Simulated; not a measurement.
# One shape, several levels: C2HN2 (SMILES [N]=CC#N)

Aim: a comparison of 5 runs (UHF/STO-3G, UHF/def2-SVP, UPBE0/def2-SVP, UB3LYP/6-31G*, UCAM-B3LYP/6-311G**) of C2HN2. 

The results are computed with an electronic-structure code.

2 further runs of the same task are left out: 2 for a known fault of the program. Runs told in other sessions of the task aren't counted.

**1. Starting point**

The species is C2HN2 (5 atoms), meant as a doublet with charge 0. SMILES: `[N]=CC#N`. Geometry: relaxed at GFN2-xTB.

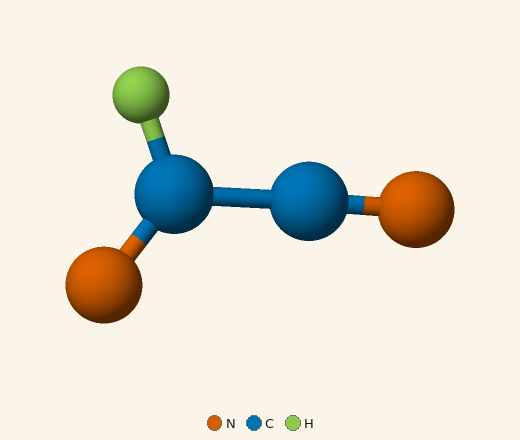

The structure, seen from a chosen angle (nitrogen orange, carbon blue, hydrogen green).

**2. Energy and gradient at UHF/STO-3G (run 1)**

The input, job.yaml:

```yaml
crystal:
  periodic: [false, false, false]
  atoms:
    - {symbol: N, position_ang: [-1.541110, 0.524600, 0.089510]}
    - {symbol: C, position_ang: [-0.334400, 0.466280, -0.098170]}
    - {symbol: C, position_ang: [0.488560, -0.683910, 0.145320]}
    - {symbol: "N", position_ang: [1.120970, -1.613370, 0.345910]}
    - {symbol: H, position_ang: [0.265970, 1.306420, -0.482580]}
basis:
  gaussian:
    orbitals: STO-3G
magnetization:
  spin_polarized: true
  initial_magnetization: 1
hamiltonian:
  xc: hf
accuracy: high
output: {forces: true, orbitals: {seedname: orbitals}}
```

Run with:

```sh
dft run job.yaml --threads 1 --pin off --max-ram 2610MiB --events-out events.jsonl --progress --plain --runs-dir runs
```

The log of the run:

```text
Warning: RAYON_NUM_THREADS=1 ignored (pool sized by the plan → 1); use --threads N
Functional definition: HF
  name "HF"
  exchange = exact_x
  correlation = 0
388 factors; integrals over basis functions are off by at most 2.2e-8 eV
mean field evaluation 1: about -4968.0663 eV, gradient 3.0e1 eV
mean field evaluation 2: about -4968.1209 eV, gradient 3.0e1 eV
mean field evaluation 4: about -4973.4017 eV, gradient 3.1e0 eV
mean field evaluation 8: about -4973.5777 eV, gradient 1.0e0 eV
mean field evaluation 16: about -4973.8876 eV, gradient 7.7e-4 eV
mean field -4973.88761361 eV, -182.7869983779 hartree, gradient 2.3e-8 eV, S^2 1.285792; 0 other end points of the search recorded, 0 dependent functions left out
the calculation of the forces begins
reference -4973.88761361 eV, -182.7869983779 hartree; 14, 13 occupied and 7, 8 virtual orbitals, 388 factors
Total energy: -4973.88761361 eV, -182.7869983779 hartree
Atom 0 at    -1.541110     0.524600     0.089510 Å, force    -9.484639     0.541971     1.447504 eV/Å
Atom 1 at    -0.334400     0.466280    -0.098170 Å, force     9.656812     0.496508    -1.822279 eV/Å
Atom 2 at     0.488560    -0.683910     0.145320 Å, force    -2.748961     3.123477    -0.570496 eV/Å
Atom 3 at     1.120970    -1.613370     0.345910 Å, force     3.098480    -4.317129     0.907362 eV/Å
Atom 4 at     0.265970     1.306420    -0.482580 Å, force    -0.521691     0.155173     0.037910 eV/Å
Dipole moment:     0.054044     0.414034    -0.147334 e Å
```

Wall time 0.3 s (1 thread of Arm Neoverse V2, shared host).

**3. Energy and forces at UHF/def2-SVP (run 2)**

The input, molecule.yaml:

```yaml
basis:
  gaussian:
    orbitals: def2-SVP
crystal:
  periodic: [false, false, false]
  atoms:
    - symbol: N
      position_ang: [-1.541110, 0.524600, 0.089510]
    - symbol: C
      position_ang: [-0.334400, 0.466280, -0.098170]
    - symbol: C
      position_ang: [0.488560, -0.683910, 0.145320]
    - symbol: "N"
      position_ang: [1.120970, -1.613370, 0.345910]
    - symbol: H
      position_ang: [0.265970, 1.306420, -0.482580]
accuracy: high
magnetization:
  spin_polarized: true
  initial_magnetization: 1
hamiltonian:
  xc: hf
output:
  forces: true
  orbitals: {seedname: orbitals}
```

Run with:

```sh
dft run molecule.yaml --threads 1 --pin off --max-ram 2610MiB --events-out events.jsonl --progress --plain --runs-dir runs
```

The log of the run:

```text
Warning: RAYON_NUM_THREADS=1 ignored (pool sized by the plan → 1); use --threads N
[... 4 set-up lines as earlier in the session ...]
1374 factors; integrals over basis functions are off by at most 3.1e-9 eV
mean field evaluation 1: about -5030.4148 eV, gradient 2.4e1 eV
mean field evaluation 2: about -5030.4215 eV, gradient 2.4e1 eV
mean field evaluation 4: about -5033.8901 eV, gradient 3.6e0 eV
mean field evaluation 8: about -5034.1072 eV, gradient 6.9e-1 eV
mean field evaluation 16: about -5034.2338 eV, gradient 4.3e-3 eV
mean field evaluation 32: about -5031.4874 eV, gradient 9.1e0 eV
mean field evaluation 64: about -5034.1907 eV, gradient 4.6e-1 eV
mean field -5034.23382821 eV, -185.0046808606 hartree, gradient 3.0e-8 eV, S^2 1.092193; 0 other end points of the search recorded, 0 dependent functions left out
the calculation of the forces begins
reference -5034.23382821 eV, -185.0046808606 hartree; 14, 13 occupied and 47, 48 virtual orbitals, 1374 factors
Total energy: -5034.23382821 eV, -185.0046808606 hartree
Atom 0 at    -1.541110     0.524600     0.089510 Å, force    -3.219346     0.166793     0.497289 eV/Å
Atom 1 at    -0.334400     0.466280    -0.098170 Å, force     3.933981     0.454071    -0.825701 eV/Å
Atom 2 at     0.488560    -0.683910     0.145320 Å, force    -0.126632    -1.037522     0.363102 eV/Å
Atom 3 at     1.120970    -1.613370     0.345910 Å, force     0.007238     0.289732    -0.094640 eV/Å
Atom 4 at     0.265970     1.306420    -0.482580 Å, force    -0.595241     0.126925     0.059950 eV/Å
Dipole moment:     0.064973     0.521355    -0.185053 e Å
```

Run time: 2.4 s. Hardware: 1 thread of Arm Neoverse V2, shared host.

Runs 3 to 4 aren't shown in full; the table further down has their settings and results.

**4. Energy and forces at UCAM-B3LYP/6-311G(d,p) (run 5)**

The input, run.yaml:

```yaml
crystal:
  periodic: [false, false, false]
  atoms:
    - {symbol: N, position_ang: [-1.541110, 0.524600, 0.089510]}
    - {symbol: C, position_ang: [-0.334400, 0.466280, -0.098170]}
    - {symbol: C, position_ang: [0.488560, -0.683910, 0.145320]}
    - {symbol: "N", position_ang: [1.120970, -1.613370, 0.345910]}
    - {symbol: H, position_ang: [0.265970, 1.306420, -0.482580]}
basis:
  gaussian: {orbitals: 6-311G_st__st_.json}
magnetization: {spin_polarized: true, initial_magnetization: 1}
output: {forces: true, orbitals: {seedname: orbitals}}
accuracy: high
hamiltonian: {xc: {name: CAM-B3LYP}}
```

The basis set 6-311G** is read from a file made from the Basis Set Exchange's data (not shown).

Run with:

```sh
dft run run.yaml --threads 1 --pin off --max-ram 2610MiB --events-out events.jsonl --progress --plain --runs-dir runs
```

The log of the run:

```text
Warning: RAYON_NUM_THREADS=1 ignored (pool sized by the plan → 1); use --threads N
Functional definition: CAM-B3LYP
  name "CAM-B3LYP"
  parameter alpha = 0.19
  parameter beta = 0.46
  parameter omega = 0.33/bohr
  parameter ac = 0.81
  exchange = (1 - alpha - beta)*b88_x + beta*b88_x_sr(omega) + alpha*exact_x + beta*exact_x_lr(omega)
  correlation = (1 - ac)*vwn5_c + ac*lyp_c
1429 factors; integrals over basis functions are off by at most 9.3e-9 eV
296 factors; integrals over basis functions are off by at most 1.8e-9 eV
mean field evaluation 1: about -5062.1759 eV, gradient 2.9e1 eV
mean field evaluation 2: about -5058.9488 eV, gradient 4.2e1 eV
mean field evaluation 4: about -5065.7077 eV, gradient 1.4e0 eV
mean field evaluation 8: about -5065.8787 eV, gradient 1.4e-1 eV
mean field evaluation 16: about -5065.8798 eV, gradient 1.1e-3 eV
mean field evaluation 32: about -5065.8798 eV, gradient 2.1e-7 eV
mean field -5065.87983259 eV, -186.1676500709 hartree, gradient 3.8e-8 eV, S^2 0.763872; 0 other end points of the search recorded, 0 dependent functions left out
the calculation of the forces begins
reference -5065.87984702 eV, -186.1676506014 hartree; 14, 13 occupied and 64, 65 virtual orbitals, 1429 factors
Total energy: -5065.87984702 eV, -186.1676506014 hartree
Atom 0 at    -1.541110     0.524600     0.089510 Å, force    -1.649107     0.101966     0.249224 eV/Å
Atom 1 at    -0.334400     0.466280    -0.098170 Å, force     2.168170     0.249875    -0.454044 eV/Å
Atom 2 at     0.488560    -0.683910     0.145320 Å, force    -0.548109    -0.175926     0.148952 eV/Å
Atom 3 at     1.120970    -1.613370     0.345910 Å, force     0.441642    -0.418022     0.065947 eV/Å
Atom 4 at     0.265970     1.306420    -0.482580 Å, force    -0.412596     0.242107    -0.010079 eV/Å
Dipole moment:     0.089158     0.495385    -0.180555 e Å
```

Wall time 9.9 s (1 thread of Arm Neoverse V2, shared host); peak memory 0.27 GiB.

**5. All runs side by side**

| run | level | Cartesian functions | energy (Eh) | dipole moment (D) | HOMO energy (eV) | LUMO energy (eV) | wall time |
| --- | --- | --- | --- | --- | --- | --- | --- |
| 1 | UHF/STO-3G | no | -182.786998 | 2.13 | -11.73 | 5.99 | 0.3 s |
| 2 | UHF/def2-SVP | no | -185.004681 | 2.68 | -13.08 | 2.05 | 2.4 s |
| 3 | UPBE0/def2-SVP | no | -185.847502 | 2.48 | -9.12 | -3.44 | 7.2 s |
| 4 | UB3LYP/6-31G* (Cartesian functions) | yes | -186.209118 | 2.48 | -8.60 | -3.78 | 7.2 s |
| 5 | UCAM-B3LYP/6-311G** | no | -186.167651 | 2.57 | -10.55 | -2.32 | 9.9 s |

**6. Results**

```
                                 quantity          value
                      run 5: total energy  -186.16765 Eh
                     run 5: dipole moment         2.57 D
run 5: HOMO energy (highest over α and β)      -10.55 eV
 run 5: LUMO energy (lowest over α and β)       -2.32 eV
                              run 5: ⟨S²⟩          0.764
          run 5: largest force on an atom     2.229 eV/Å
```

What this shows: The dipole moment (its size) runs from 2.13 D (UHF/STO-3G) to 2.68 D (UHF/def2-SVP). Totals of different functionals can't be ranked against each other. In run 1 the basis is minimal, so the values are rough. Spin contamination of the reference: run 1 ⟨S²⟩ = 1.29, run 2 ⟨S²⟩ = 1.09. All runs together took 27 s, the longest 9.9 s.
